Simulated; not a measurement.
# Se on V(100): change of the work function

How does Se on the bridge site change the work function of V(100) as the layer fills?

Main program and level: unnamed code; plane-wave DFT, PBE, built-in PAW, in the first sound run; inputs show where later runs differ.

## 1. The starting structure

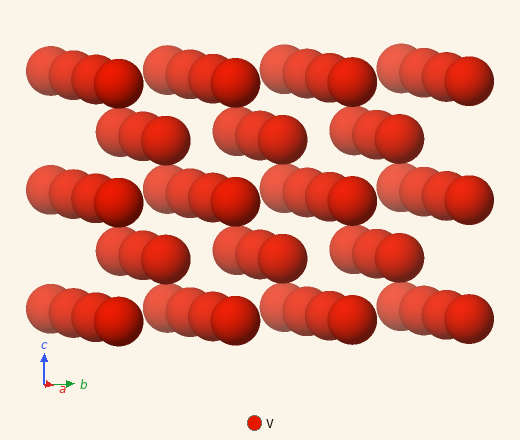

Start, viewed from the side, with the c axis up; vanadium red. 3×3×1 cells are drawn. Some periodic images of atoms are drawn too.

The cell holds 5 atoms: 5 V. Its edges and angles: a = 3.020 Å, b = 3.020 Å, c = 24.040 Å, α = 90.0°, β = 90.0°, γ = 90.0°. Vacuum lies along c.

Coordinates:

```cif
data_structure
_symmetry_space_group_name_H-M 'P 1'
_symmetry_Int_Tables_number 1
_cell_length_a 3.0200
_cell_length_b 3.0200
_cell_length_c 24.0400
_cell_angle_alpha 90.000
_cell_angle_beta 90.000
_cell_angle_gamma 90.000
_cell_volume 219.25
loop_
_atom_site_label
_atom_site_type_symbol
_atom_site_fract_x
_atom_site_fract_y
_atom_site_fract_z
_atom_site_occupancy
V1 V 0.00000 0.00000 0.37438 1
V2 V 0.50000 0.50000 0.43719 1
V3 V 0.00000 0.00000 0.50000 1
V4 V 0.50000 0.50000 0.56281 1
V5 V 0.00000 0.00000 0.62562 1
```

## 2. The clean slab

The bare slab comes first, as the zero from which every change is counted. The two lowest layers are held at bulk places and the upper ones relax. The dipole correction removes the false field that a one-sided slab makes across the periodic vacuum, so each face gets a flat vacuum level of its own.

The input, input.yaml:

```yaml
crystal:
  lattice:
    - [3.02, 0.0, 0.0]
    - [0.0, 3.02, 0.0]
    - [0.0, 0.0, 24.04]
  atoms:
    - { symbol: V, position: [0.0, 0.0, 0.3743760399] }
    - { symbol: V, position: [0.5, 0.5, 0.43718802] }
    - { symbol: V, position: [0.0, 0.0, 0.5] }
    - { symbol: V, position: [0.5, 0.5, 0.56281198] }
    - { symbol: V, position: [0.0, 0.0, 0.6256239601] }
kpoints:
  mp_grid: { grid: [10, 10, 1] }
hamiltonian:
  xc: pbe
scf:
  occupations: { method: fermi_dirac, width: 0.1 }
  convergence: { dr2_threshold: 1.0e-08 }
efield:
  axis: 3
  dipole_correction: true
  ramp_position: 0.97
  ramp_width: 0.06
relax:
  f_tol: 0.02
  max_steps: 60
  constraints: [{ sites: [0, 1] }]
output:
  write_potential: true
  write_density: true
  volumetric_format: npy
```

Started as:

```bash
$ dft run input.yaml --threads 8 --pin off --max-ram 12288MiB --backend cpu --events-out ev --progress --plain --runs-dir out
```

Numbers of over 12 decimals in the logs are rounded to 6 here.

Log:

```text
Engine: dft, aarch64-unknown-linux-gnu
Pseudopotentials: kind: paw
Pseudopotential: V, paw, valence charge 13, recommended cutoff 420 eV (normal), V.paw
Functional definition: PBE
  parameter kappa = 0.804
  parameter beta = 0.066725
  exchange = pbe_x(kappa = kappa, mu = beta*pi^2/3)
  correlation = pbe_c(beta = beta)
Crystal: 5 atoms, lattice volume = 219.254 Å³
Basis set: ecut = 420 eV, 4241 PW (Γ), exchange–correlation on 48×48×324 points (8 copies of the dense FFT grid, shifted against one another)
Bands: 39, of which v1, the nominal top of the filled ones, is band 33 counted from 1 (32 counted from 0)
Symmetry: 8 space group operations
k-points: 21 of 100
Non-local potential: V, projectors of the file, l = 0: 3, l = 1: 2, l = 2: 3, l = 3: 1
PAW form: soft (Blöchl's): semilocal exchange-correlation on the pseudo side does not see the compensation charge
PAW one-centre angular grid: V, 590 points (default); XC on 64 Gauss nodes
Initial density: superposition of atomic densities (neutral atoms: chi_scale 0, normalization atom), corrected by the library's trained network
Initial wavefunctions: pseudopotential atomic-orbital guess
Functional: x = pbe(κ = 0.804, μ = 0.219515), c = pbe(β = 0.066725)
SCF iter   1: F=—  HF=-14559.130737 eV  |F-HF|=—  |Δ(HF+E_count)|=         —  Δρ=6.90e-3  dr2=9.49e-2  ethr=1.77e-3  p=0.000 e·Å  D=2.72e-13 V/Å  ΔV_dip=-0.00 eV  dr2_dipole=1.01e-6  V_vac-E_F(+/−)=3.85/3.85 eV  ⟨swp⟩=7.8  Hψ=3439  notcnv=0
efield: sawtooth ramp at fractional position 0.9700 (set: `efield.ramp_position`, or a place that a band, a saddle search or an elastic batch's reference lends), width 0.0600; the density the first Hamiltonian is built on has a dipole p = 0.000 e·Å; the dipole correction subtracts the counter field D = 2.72e-13 V/Å, which shifts the + side's vacuum level by -0.00 eV against the − side's; the planar-averaged density in the ramp window peaks in size at 2.6e-5 e/Å³
preconditioner: auto → LDOS  [metal: Δε(μ)=0.024 eV  Ē_g=2.393 eV  σ=0.100 eV  W_gap=0.06  n_scr=44 (ndim 8)  ℏωp=12.5 eV  f_vac=0.599  D(μ)=7.81/eV (n_scr^D=62)  β→1.0]
SCF iter   2: F=—  HF=-14559.130799 eV  |F-HF|=—  |Δ(HF+E_count)|=   6.15e-5  Δρ=4.89e-3  dr2=4.38e-2  ethr=1.46e-4  p=-0.000 e·Å  D=-2.65e-5 V/Å  ΔV_dip=0.00 eV  dr2_dipole=1.05e-6  V_vac-E_F(+/−)=3.78/3.78 eV  ⟨swp⟩=3.0  Hψ=1998  notcnv=0
SCF iter   3: F=—  HF=-14559.124888 eV  |F-HF|=—  |Δ(HF+E_count)|=   5.91e-3  Δρ=1.30e-3  dr2=6.98e-3  ethr=6.74e-5  p=-0.000 e·Å  D=-1.39e-5 V/Å  ΔV_dip=0.00 eV  dr2_dipole=1.50e-7  V_vac-E_F(+/−)=3.79/3.79 eV  ⟨swp⟩=2.0  Hψ=1175  notcnv=0
SCF iter   4: F=—  HF=-14559.124917 eV  |F-HF|=—  |Δ(HF+E_count)|=   2.90e-5  Δρ=3.34e-4  dr2=2.82e-4  ethr=1.07e-5  p=-0.000 e·Å  D=-3.70e-6 V/Å  ΔV_dip=0.00 eV  dr2_dipole=4.92e-10  V_vac-E_F(+/−)=3.81/3.81 eV  ⟨swp⟩=1.8  Hψ=903  notcnv=0
SCF iter   5: F=—  HF=-14559.124932 eV  |F-HF|=—  |Δ(HF+E_count)|=   1.43e-5  Δρ=9.96e-5  dr2=7.09e-5  ethr=4.35e-7  p=-0.000 e·Å  D=-3.13e-6 V/Å  ΔV_dip=0.00 eV  dr2_dipole=7.24e-12  V_vac-E_F(+/−)=3.82/3.82 eV  ⟨swp⟩=2.6  Hψ=1424  notcnv=0
SCF iter   6: F=—  HF=-14559.124977 eV  |F-HF|=—  |Δ(HF+E_count)|=   4.55e-5  Δρ=6.07e-5  dr2=1.89e-5  ethr=1.09e-7  p=-0.000 e·Å  D=-1.05e-6 V/Å  ΔV_dip=0.00 eV  dr2_dipole=5.68e-12  V_vac-E_F(+/−)=3.83/3.83 eV  ⟨swp⟩=2.1  Hψ=1072  notcnv=0
SCF iter   7: F=—  HF=-14559.124984 eV  |F-HF|=—  |Δ(HF+E_count)|=   6.60e-6  Δρ=1.52e-5  dr2=1.58e-6  ethr=2.91e-8  p=-0.000 e·Å  D=-4.24e-7 V/Å  ΔV_dip=0.00 eV  dr2_dipole=6.55e-11  V_vac-E_F(+/−)=3.84/3.84 eV  ⟨swp⟩=2.1  Hψ=1087  notcnv=0
SCF iter   8: F=—  HF=-14559.125131 eV  |F-HF|=—  |Δ(HF+E_count)|=   1.48e-4  Δρ=1.20e-5  dr2=3.19e-7  ethr=2.43e-9  p=0.000 e·Å  D=2.16e-9 V/Å  ΔV_dip=-0.00 eV  dr2_dipole=1.33e-11  V_vac-E_F(+/−)=3.84/3.84 eV  ⟨swp⟩=2.5  Hψ=1301  notcnv=0
SCF iter   9: F=—  HF=-14559.125131 eV  |F-HF|=—  |Δ(HF+E_count)|=   1.10e-8  Δρ=2.93e-6  dr2=2.81e-8  ethr=4.91e-10  p=0.000 e·Å  D=1.48e-8 V/Å  ΔV_dip=-0.00 eV  dr2_dipole=3.17e-13  V_vac-E_F(+/−)=3.84/3.84 eV  ⟨swp⟩=2.8  Hψ=1580  notcnv=0
SCF iter  10: F=-14559.125131 eV  HF=-14559.125131 eV  |F-HF|=2.74e-9  |Δ(HF+E_count)|=   3.77e-8  Δρ=1.17e-6  dr2=4.42e-9  ethr=1.54e-11  p=-0.000 e·Å  D=-8.71e-9 V/Å  ΔV_dip=0.00 eV  dr2_dipole=8.83e-13  V_vac-E_F(+/−)=3.84/3.84 eV  ⟨swp⟩=10.0  Hψ=5430  notcnv=0
SCF 1 converged in 10 iterations: F = -14559.125131 eV  dr2 = 4.42e-9
  greatest PAW one-centre occupation: 1.000 electrons in one spin orbital (limit 2), on the V atom at site 3 (counted from 0), in its partial waves of l = 0
relax step   1: F+E_penalty+E_count = -14559.12513144 eV  Δ(F+E_penalty+E_count) = +0.000e0 eV  max|allowed force component| = 1.202e0 eV/Å  Δτ_max = 0.0000 Å  (10 SCF iters, accepted)
Initial density: handed on by an earlier stage of this run
Initial wavefunctions: those handed on with the density
SCF iter   1: F=—  HF=-14559.441164 eV  |F-HF|=—  |Δ(HF+E_count)|=         —  Δρ=2.35e-2  dr2=3.48e0  ethr=3.10e-3  p=-0.000 e·Å  D=-2.18e-7 V/Å  ΔV_dip=0.00 eV  dr2_dipole=1.40e-3  V_vac-E_F(+/−)=3.91/3.91 eV  ⟨swp⟩=4.0  Hψ=2039  notcnv=0
efield: sawtooth ramp at fractional position 0.9700 (set: `efield.ramp_position`, or a place that a band, a saddle search or an elastic batch's reference lends), width 0.0600; the density the first Hamiltonian is built on has a dipole p = -0.000 e·Å; the dipole correction subtracts the counter field D = -2.18e-7 V/Å, which shifts the + side's vacuum level by +0.00 eV against the − side's; the planar-averaged density in the ramp window peaks in size at 4.3e-6 e/Å³
preconditioner: auto → LDOS  [metal: Δε(μ)=0.058 eV  Ē_g=2.550 eV  σ=0.100 eV  W_gap=0.14  n_scr=44 (ndim 8)  ℏωp=12.5 eV  f_vac=0.606  D(μ)=6.22/eV (n_scr^D=44)  β→1.0]
SCF iter   2: F=—  HF=-14559.425735 eV  |F-HF|=—  |Δ(HF+E_count)|=   1.54e-2  Δρ=2.54e-2  dr2=4.36e0  ethr=3.10e-3  p=0.031 e·Å  D=2.54e-2 V/Å  ΔV_dip=-0.61 eV  dr2_dipole=6.38e-1  V_vac-E_F(+/−)=3.26/3.87 eV  ⟨swp⟩=2.7  Hψ=1367  notcnv=0
SCF iter   3: F=—  HF=-14559.274090 eV  |F-HF|=—  |Δ(HF+E_count)|=   1.52e-1  Δρ=2.16e-3  dr2=3.70e-2  ethr=3.10e-3  p=0.011 e·Å  D=9.08e-3 V/Å  ΔV_dip=-0.22 eV  dr2_dipole=1.36e-2  V_vac-E_F(+/−)=3.64/3.86 eV  ⟨swp⟩=2.1  Hψ=1156  notcnv=0
SCF iter   4: F=—  HF=-14559.273746 eV  |F-HF|=—  |Δ(HF+E_count)|=   3.43e-4  Δρ=1.82e-3  dr2=1.94e-2  ethr=5.69e-5  p=0.008 e·Å  D=6.58e-3 V/Å  ΔV_dip=-0.16 eV  dr2_dipole=5.61e-3  V_vac-E_F(+/−)=3.69/3.85 eV  ⟨swp⟩=3.0  Hψ=1589  notcnv=0
[...]
SCF iter   6: F=—  HF=-14559.285849 eV  |F-HF|=—  |Δ(HF+E_count)|=   6.35e-6  Δρ=1.10e-4  dr2=4.22e-5  ethr=3.16e-7  p=0.007 e·Å  D=5.42e-3 V/Å  ΔV_dip=-0.13 eV  dr2_dipole=2.68e-6  V_vac-E_F(+/−)=3.70/3.83 eV  ⟨swp⟩=2.0  Hψ=1079  notcnv=0
SCF iter   7: F=—  HF=-14559.285847 eV  |F-HF|=—  |Δ(HF+E_count)|=   2.06e-6  Δρ=2.27e-5  dr2=2.46e-6  ethr=6.49e-8  p=0.006 e·Å  D=5.27e-3 V/Å  ΔV_dip=-0.13 eV  dr2_dipole=1.09e-7  V_vac-E_F(+/−)=3.71/3.83 eV  ⟨swp⟩=2.0  Hψ=1051  notcnv=0
SCF iter   8: F=—  HF=-14559.285997 eV  |F-HF|=—  |Δ(HF+E_count)|=   1.50e-4  Δρ=1.14e-5  dr2=5.31e-7  ethr=3.79e-9  p=0.006 e·Å  D=5.13e-3 V/Å  ΔV_dip=-0.12 eV  dr2_dipole=3.31e-9  V_vac-E_F(+/−)=3.71/3.83 eV  ⟨swp⟩=2.2  Hψ=1172  notcnv=0
SCF iter   9: F=—  HF=-14559.285997 eV  |F-HF|=—  |Δ(HF+E_count)|=   5.58e-8  Δρ=4.82e-6  dr2=7.87e-8  ethr=8.17e-10  p=0.006 e·Å  D=5.08e-3 V/Å  ΔV_dip=-0.12 eV  dr2_dipole=2.78e-9  V_vac-E_F(+/−)=3.71/3.83 eV  ⟨swp⟩=2.2  Hψ=1150  notcnv=0
SCF iter  10: F=—  HF=-14559.285997 eV  |F-HF|=—  |Δ(HF+E_count)|=   7.19e-9  Δρ=2.22e-6  dr2=2.03e-8  ethr=1.21e-10  p=0.006 e·Å  D=5.06e-3 V/Å  ΔV_dip=-0.12 eV  dr2_dipole=2.28e-10  V_vac-E_F(+/−)=3.71/3.83 eV  ⟨swp⟩=2.3  Hψ=1190  notcnv=0
SCF iter  11: F=-14559.285997 eV  HF=-14559.285997 eV  |F-HF|=2.80e-10  |Δ(HF+E_count)|=   2.50e-9  Δρ=4.01e-7  dr2=7.23e-10  ethr=1.54e-11  p=0.006 e·Å  D=5.06e-3 V/Å  ΔV_dip=-0.12 eV  dr2_dipole=2.43e-10  V_vac-E_F(+/−)=3.71/3.83 eV  ⟨swp⟩=9.5  Hψ=5239  notcnv=0
SCF 3 converged in 11 iterations: F = -14559.285997 eV  dr2 = 7.23e-10
relax step   3: F+E_penalty+E_count = -14559.28599706 eV  Δ(F+E_penalty+E_count) = -1.296e-2 eV  max|allowed force component| = 3.842e-2 eV/Å  Δτ_max = 0.0751 Å  (11 SCF iters, accepted)
SCF iter   1: F=—  HF=-14559.286339 eV  |F-HF|=—  |Δ(HF+E_count)|=         —  Δρ=1.15e-3  dr2=1.20e-2  ethr=7.85e-5  p=0.006 e·Å  D=5.06e-3 V/Å  ΔV_dip=-0.12 eV  dr2_dipole=6.20e-4  V_vac-E_F(+/−)=3.71/3.83 eV  ⟨swp⟩=2.0  Hψ=1375  notcnv=0
efield: sawtooth ramp at fractional position 0.9700 (set: `efield.ramp_position`, or a place that a band, a saddle search or an elastic batch's reference lends), width 0.0600; the density the first Hamiltonian is built on has a dipole p = 0.006 e·Å; the dipole correction subtracts the counter field D = 5.06e-3 V/Å, which shifts the + side's vacuum level by -0.12 eV against the − side's; the planar-averaged density in the ramp window peaks in size at 4.9e-6 e/Å³
preconditioner: auto → LDOS  [metal: Δε(μ)=0.023 eV  Ē_g=2.496 eV  σ=0.100 eV  W_gap=0.06  n_scr=44 (ndim 8)  ℏωp=12.5 eV  f_vac=0.609  D(μ)=6.61/eV (n_scr^D=52)  β→1.0]
SCF iter   2: F=—  HF=-14559.286188 eV  |F-HF|=—  |Δ(HF+E_count)|=   1.50e-4  Δρ=1.03e-3  dr2=8.02e-3  ethr=1.85e-5  p=0.005 e·Å  D=4.44e-3 V/Å  ΔV_dip=-0.11 eV  dr2_dipole=4.34e-4  V_vac-E_F(+/−)=3.73/3.83 eV  ⟨swp⟩=1.2  Hψ=993  notcnv=0
SCF iter   3: F=—  HF=-14559.285990 eV  |F-HF|=—  |Δ(HF+E_count)|=   1.98e-4  Δρ=9.61e-5  dr2=3.07e-5  ethr=1.23e-5  p=0.006 e·Å  D=4.83e-3 V/Å  ΔV_dip=-0.12 eV  dr2_dipole=1.43e-6  V_vac-E_F(+/−)=3.72/3.83 eV  ⟨swp⟩=2.0  Hψ=887  notcnv=0
SCF iter   4: F=—  HF=-14559.285984 eV  |F-HF|=—  |Δ(HF+E_count)|=   5.72e-6  Δρ=4.43e-5  dr2=9.08e-6  ethr=4.73e-8  p=0.006 e·Å  D=4.91e-3 V/Å  ΔV_dip=-0.12 eV  dr2_dipole=2.32e-6  V_vac-E_F(+/−)=3.71/3.83 eV  ⟨swp⟩=3.0  Hψ=1491  notcnv=0
SCF iter   5: F=—  HF=-14559.286112 eV  |F-HF|=—  |Δ(HF+E_count)|=   1.27e-4  Δρ=1.58e-5  dr2=1.27e-6  ethr=1.40e-8  p=0.006 e·Å  D=4.95e-3 V/Å  ΔV_dip=-0.12 eV  dr2_dipole=2.45e-7  V_vac-E_F(+/−)=3.71/3.83 eV  ⟨swp⟩=1.8  Hψ=896  notcnv=0
SCF iter   6: F=—  HF=-14559.286112 eV  |F-HF|=—  |Δ(HF+E_count)|=   2.03e-7  Δρ=2.31e-6  dr2=3.74e-8  ethr=1.96e-9  p=0.006 e·Å  D=4.99e-3 V/Å  ΔV_dip=-0.12 eV  dr2_dipole=1.00e-8  V_vac-E_F(+/−)=3.71/3.83 eV  ⟨swp⟩=2.0  Hψ=1045  notcnv=0
SCF iter   7: F=-14559.286112 eV  HF=-14559.286112 eV  |F-HF|=2.23e-9  |Δ(HF+E_count)|=   1.88e-8  Δρ=1.68e-6  dr2=8.01e-9  ethr=1.54e-11  p=0.006 e·Å  D=5.00e-3 V/Å  ΔV_dip=-0.12 eV  dr2_dipole=1.82e-10  V_vac-E_F(+/−)=3.71/3.83 eV  ⟨swp⟩=10.5  Hψ=5825  notcnv=0
SCF 4 converged in 7 iterations: F = -14559.286112 eV  dr2 = 8.01e-9
relax step   4: F+E_penalty+E_count = -14559.28611194 eV  Δ(F+E_penalty+E_count) = -1.149e-4 eV  max|allowed force component| = 5.399e-3 eV/Å  Δτ_max = 0.0083 Å  (7 SCF iters, accepted)
NSCF: frozen V_eff on 21 k-points
the band table was solved once a step of the walk had ended and its energy, with any forces and stress, was formed, with the checks that follow a solve (3658 applications of the Hamiltonian). They found nothing against the state; the energy, forces and stress were not computed again (output.eigenvalues in the input reference)
WARN: The output density's exchange-correlation potential varies sharply where the density is thin. Do not read a vacuum level from v_tot or v_xc, or from such a field of the output density. On a cell that repeats whose density bears no net charge and no dipole along the vacuum's axis use v_es (v_loc + v_h of the components); under efield.dipole_correction with no amplitude use v_es + v_field, which holds any externa [...]
SCF converged after 7 iterations
Free energy (F): -14559.286112 eV
Harris-Foulkes:  -14559.286112 eV  (|F-HF|=2.23e-9)
Internal energy: -14559.060993 eV  (E = F + TS)
E sigma→0 (E₀):  -14559.173552 eV
Entropy (-TS):   -0.225119 eV (-45.024 meV/atom)
Fermi energy:    2.667795 eV
Dipole field:    D = 0.005022 V/Å  (p = 0.006085 e·Å, saw-weighted, corrected)
Work function:   Φ+ = 3.7120 eV   Φ− = 3.8327 eV
Levels:          The Fermi level and band energies are counted from a zero that moves with the ramp; work functions are not
--- Per-component energies (eV) ---
  E_band       = -1636.382240
  E_kinetic    = 1673.473782
  E_local      = -86789.082512  (includes V_loc(G=0)·N_el)
  E_nonlocal   = -223.906239
  E_hartree    = 42756.852280
  E_xc         = -647.392401
  E_vxc        = -820.252230  (∫ρ·V_xc dr)
  E_paw        = -5564.663103  (= ΣΔE_a)
  E_vpaw       = -990.332068  (= ΣTr[D̂ρ^β])
  E_aug_tail   = 0.001344  (compensation charges beyond the density's cutoff)
  E_efield     = 0.000015  (sawtooth field / dipole correction)
  E_vefield    = 0.022073  (∫n·V_field dr)
  E_ewald      = 34235.655841
  E_smearing   = -0.225119  (= −TS)
  E_closure    = 0.000000  (closes the sum)
  Σ components = -14559.286112   (vs F -14559.286112, Δ=0.00e0)
--- Forces (eV/Å), atoms counted from 1 ---
  atom   1  V      0.00000000    -0.00000000     1.20157797
  atom   2  V     -0.00000000    -0.00000000    -1.19869893
  atom   3  V      0.00000000    -0.00000000     0.00337279
  atom   4  V     -0.00000000    -0.00000000    -0.00539931
  atom   5  V     -0.00000000    -0.00000000    -0.00085155
  max |Σ_I F_I| component: 9.77e-7 eV/Å
--- Band table (eV; the first three rows and the last of 21) ---
  k-point 0: bands = [... 29 lower, 2.7642, 2.8428, 2.9122, 2.9122, 3.0681, 3.0681, 3.2996, 3.2996, ... 2 higher]
  k-point 1: bands = [... 29 lower, 2.5646, 2.6944, 2.7328, 2.9308, 3.0028, 3.1290, 3.1398, 3.3825, ... 2 higher]
  k-point 2: bands = [... 29 lower, 2.2792, 2.3324, 2.5723, 2.7740, 2.9732, 2.9891, 3.4621, 3.7544, ... 2 higher]
  k-point 20: bands = [... 29 lower, 1.7035, 1.7035, 2.4436, 2.4436, 4.1965, 4.2300, 4.3782, 4.3782, ... 2 higher]
--- Relaxed structure (4 steps of the walk, 4 accepted, 0 SCFs on fresh bases) ---
  F+E_penalty+E_count = -14559.28611194 eV   max|allowed force component| = 5.399e-3 eV/Å
  atoms:
    - { symbol: V, position: [0.0, 0.0, 0.3743760399] }
    - { symbol: V, position: [0.500000, 0.500000, 0.437188] }
    - { symbol: V, position: [-2.862255959639178e-18, 0, 0.498149] }
    - { symbol: V, position: [0.500000, 0.500000, 0.561616] }
    - { symbol: V, position: [-1.7008494383561102e-17, 0.0, 0.614627] }
```

It took 8.6 s on 8 threads of Arm Neoverse V2, shared host; peak memory 0.71 GiB; 64 s of CPU time.

This run has no spin polarisation, although V can carry a moment.

Step by step:

| step | energy less that of the first step (eV) | largest force component (eV/Å) |
| --- | --- | --- |
| 1 | 0.0000 | 1.2016 |
| 2 | -0.1479 | 0.3530 |
| 3 | -0.1609 | 0.0384 |
| 4 | -0.1610 | 0.0054 |

The run keeps the 8 symmetry operations that it works with, so distortions that break them were not tested.

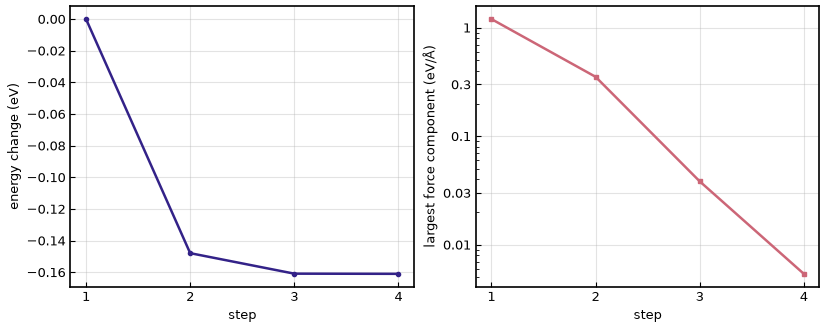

Energy and largest force along the relaxation.

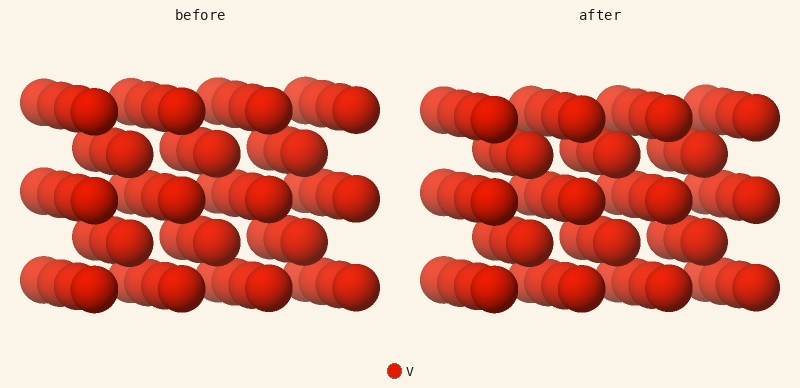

The structure before and after the relaxation, drawn at the same scale.

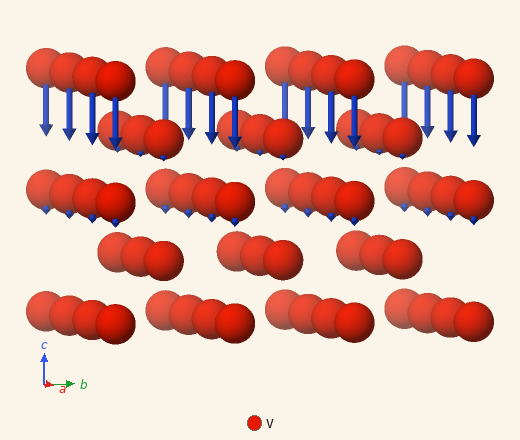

Displacements in the relaxation, exaggerated; the longest in the cell stands for 0.26 Å. 3×3×1 cells are drawn. Some periodic images of atoms are drawn too.

The atoms that moved most (Å):

| atom | dx | dy | dz | length |
| --- | --- | --- | --- | --- |
| V5 | 0.000 | 0.000 | -0.264 | 0.264 |
| V3 | 0.000 | 0.000 | -0.044 | 0.044 |
| V4 | 0.000 | 0.000 | -0.029 | 0.029 |

The relaxed structure:

```cif
data_structure
_symmetry_space_group_name_H-M 'P 1'
_symmetry_Int_Tables_number 1
_cell_length_a 3.0200
_cell_length_b 3.0200
_cell_length_c 24.0400
_cell_angle_alpha 90.000
_cell_angle_beta 90.000
_cell_angle_gamma 90.000
_cell_volume 219.25
loop_
_atom_site_label
_atom_site_type_symbol
_atom_site_fract_x
_atom_site_fract_y
_atom_site_fract_z
_atom_site_occupancy
V1 V 0.00000 0.00000 0.37438 1
V2 V 0.50000 0.50000 0.43719 1
V3 V 0.00000 0.00000 0.49815 1
V4 V 0.50000 0.50000 0.56162 1
V5 V 0.00000 0.00000 0.61463 1
```

This step gave:

```
energy at zero smearing        : -14559.1736 eV
work function, upper face      : 3.712 eV
work function, lower face      : 3.833 eV
dipole along the normal        : 0.006085 e·Å
step between the vacuum levels : -0.1207 eV
```

Running mean over 1.51 Å of the planar mean; the ramp of the sawtooth is left out. Electron's electrostatic potential energy less the Fermi level against z:

| z (Å) | electron's electrostatic potential energy less the Fermi level (eV) |
| --- | --- |
| 4 | 3.83 |
| 6 | 3.75 |
| 8 | -1.26 |
| 10 | -7.82 |
| 12 | -7.94 |
| 14 | -9.45 |
| 16 | 0.380 |
| 18 | 3.67 |
| 20 | 3.71 |

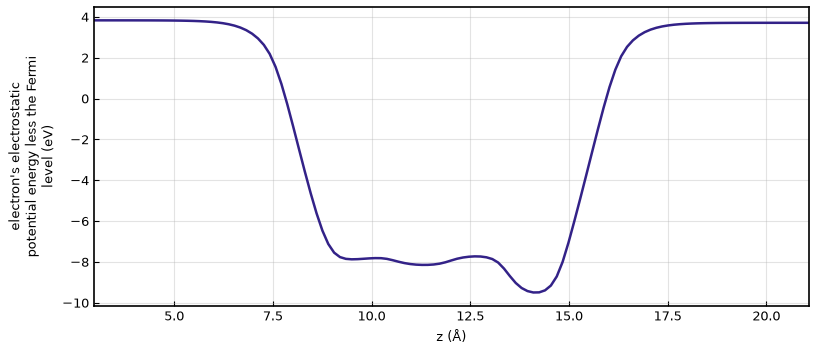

Electron's electrostatic potential energy less the Fermi level against z.

The relaxation took 4 steps and lowered the energy by 0.16 eV; the largest force on the free atoms ends at 0.0054 eV/Å.

The work function of the upper face is 3.71 eV.

(Part 1 of 6 ends here.)

[Logs are printed without paths, hosts, clocks, repeated set-up lines and the standing remarks that a program may print on its own settings, such as how far it seeks lower states.]

[Hosts, paths, dates, database ids (printed as entryN), source tags and the programs' standing remarks are cut or masked in the printed files.]

[Maps of the electrostatic potential energy from the program leave out the sawtooth potential of an applied field or a dipole correction, so their vacuum need not be flat; planar profiles and work functions include it.]
